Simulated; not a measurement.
# WSi2P4 bilayer, AB: dipole of the cell against applied field, fitted and tested on a withheld row

System: WSi2P4 bilayer, AB, 8 P, 4 Si and 2 W in the cell. Cell as run: a = 3.440, b = 3.440, c = 40.043 Å, angles 90.0, 90.0, 120.0°, 14 atoms. From the study “WSi2P4 bilayer (AB) in a perpendicular field”.

Method: plane-wave DFT, r2SCAN-D4, built-in PAW; response to a field along the normal, atoms held. The program's warnings: xc potential rough in thin density. Semilocal functionals give gaps that are too small, and excitons are not included. Spin-orbit coupling is left out, which matters for the bands of elements this heavy. The outer anions sit over the metal atoms, one of several polytypes of such layers and not the lowest for every compound.

Results; the value marked ? is withheld:

| applied field (V/Å) | dipole of the cell (e·Å) |
| --- | --- |
| -0.25 | ? |
| -0.03 | -0.0389 |
| 0 | -0.0010 |
| 0.03 | 0.0369 |
| 0.15 | 0.1884 |
| 0.25 | 0.3147 |

**Question.** Choose a law, fit it, and give the withheld dipole of the cell (applied field = -0.25 V/Å).

**Law.** In a weak field the induced dipole is proportional to the field, so the points should lie on a straight line whose intercept is the permanent dipole. In symbols, p = c0 + c1 F, with dipole of the cell in e·Å.

**Fit.** Least squares on 5 rows: the means are 0.08 for F and 0.10002 for the value; the sums about the means are Sxx = 0.0548 and Sxy = 0.069201. So c1 = Sxy/Sxx = 1.26279 and c0 = 0.10002 − c1 × 0.08 = -0.0010034.

| applied field (V/Å) | computed | fit | computed − fit |
| --- | --- | --- | --- |
| -0.03 | -0.0389 | -0.03889 | -0.00001 |
| 0 | -0.0010 | -0.00100 | 0.00000 |
| 0.03 | 0.0369 | 0.03688 | 0.00002 |
| 0.15 | 0.1884 | 0.18842 | -0.00002 |
| 0.25 | 0.3147 | 0.31469 | 0.00001 |

The slope, 1.26 e Å²/V, is the response of the cell; times 14.40 eV Å it is a polarisability volume α of 18.2 Å³. Over the cell's area of 10.25 Å², 4πα/A = 22.3 Å, which in a slab model is d (1 − 1/ε).

**Prediction.** At applied field = -0.25 V/Å the law predicts -0.31670 e·Å. The computed value is -0.3167 e·Å, within one unit of its last digit of the prediction. The row lies beyond the fitted rows, so this is an extrapolation. The miss is of the size of the rounding of the printed values.

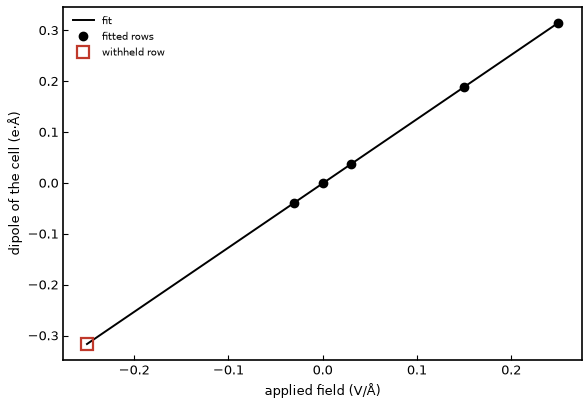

The rows, the fitted law and the withheld row.

Measured cost of this study's runs, whether or not they are used above (r2SCAN-D4, Si2P4W, 14 atoms, k-mesh 18×18×1, cutoff 500 eV), all on 4 threads of Arm Neoverse V2, shared host:

| run | runs | wall time |
| --- | --- | --- |
| SCF, bands and DOS | 2 | 2.2 to 2.7 min each |
| SCF and bands | 4 | 99 s to 2.1 min each |

[Hosts, paths, dates, database ids (printed as entryN), source tags and the programs' standing remarks are cut or masked in the printed files.]

[Maps of the electrostatic potential energy from the program leave out the sawtooth potential of an applied field or a dipole correction, so their vacuum need not be flat; planar profiles and work functions include it.]
